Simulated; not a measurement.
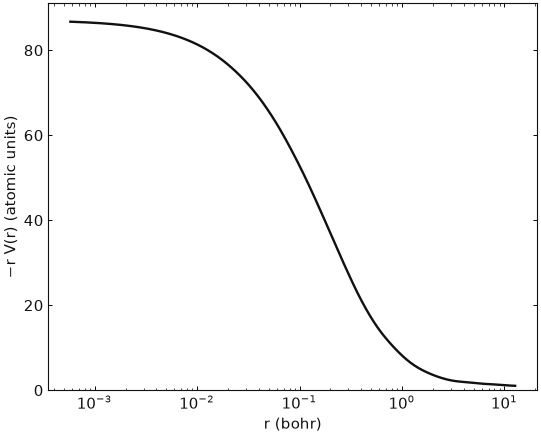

Fr⁺ (Z = 87, 86 electrons) in the configuration [Xe] 4f14 5d8 6s2 6p6 7s2 (high spin). Method: scalar-relativistic Kohn-Sham, PBE, spin-polarised, spherical densities, finite nucleus; computed with the in-house radial solver.

The plot shows the screened charge −r V(r) of the Kohn-Sham potential of spin up.

Question: Describe it and give its main numbers.

Answer: Close to the nucleus it reaches 86.7, near the nuclear charge 87; inside the finite nucleus, left of the plot, it would fall to zero. It falls through 44, midway between the nuclear and the ionic charge, at r = 0.15 bohr, and stands at 1.06 at the end of the plot (r = 13 bohr); the net charge is +1. The exact potential would level off one unit above the net charge.

Cost: the run behind this took 0.42 s on one thread of Arm Neoverse N1. The host was shared with other jobs, which can slow a run.
